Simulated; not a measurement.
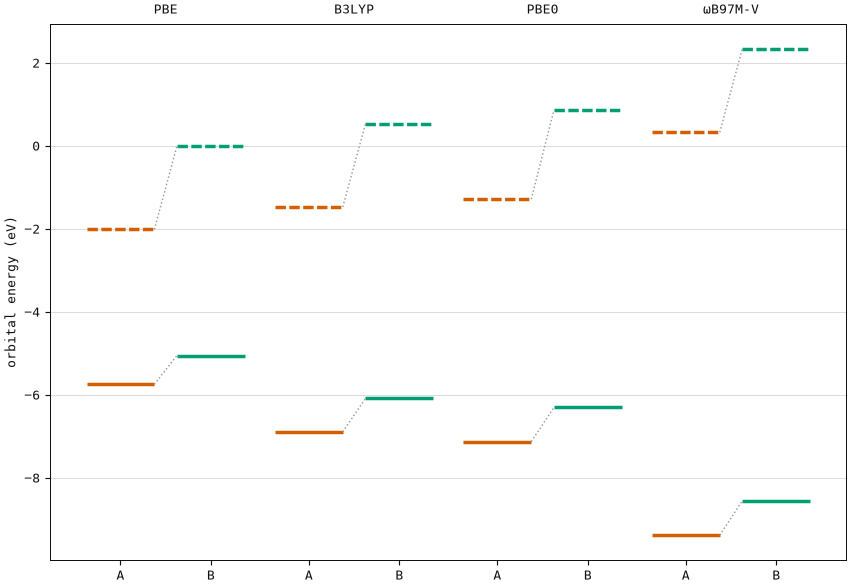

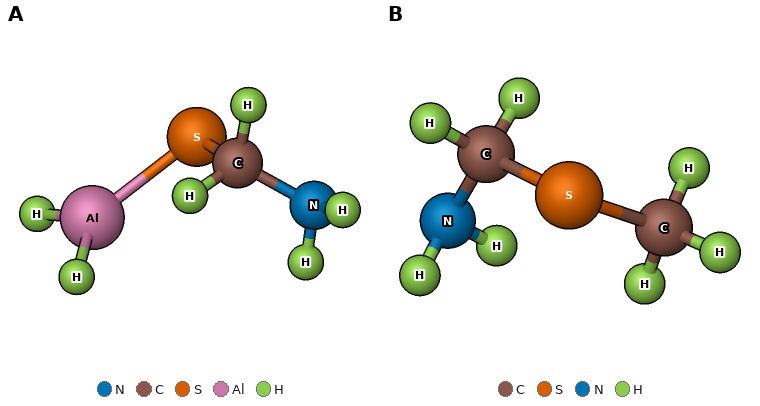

One change: A, CH₆AlNS (SMILES NC[S][AlH2]), becomes B, C₂H₇NS (SMILES CSCN). AlH₂ on S is replaced by CH₃. HOMO (solid) and LUMO (dashed) computed in def2-TZVPP at PBE0-D4/def2-TZVP geometries, both minima by their frequencies, gas phase. Empty levels above zero depend strongly on the basis.

Question: What does the change do to HOMO and LUMO?

Answer: PBE: the HOMO rises by 0.69 eV, the LUMO rises by 2.01 eV, and the separation goes from 3.73 to 5.05 eV. B3LYP: the HOMO rises by 0.80 eV, the LUMO rises by 2.00 eV, and the separation goes from 5.42 to 6.61 eV. PBE0: the HOMO rises by 0.82 eV, the LUMO rises by 2.15 eV, and the separation goes from 5.84 to 7.17 eV. ωB97M-V: the HOMO rises by 0.83 eV, the LUMO rises by 2.02 eV, and the separation goes from 9.71 to 10.90 eV.

Question: Do the functionals agree on the effect?

Answer: They agree on the direction for both levels; the HOMO shift lies between 0.69 and 0.83 eV and the LUMO shift between 2.00 and 2.15 eV, while the separations themselves differ by up to 6.0 eV between functionals.

Known limits of this run: one conformer of each flexible molecule.
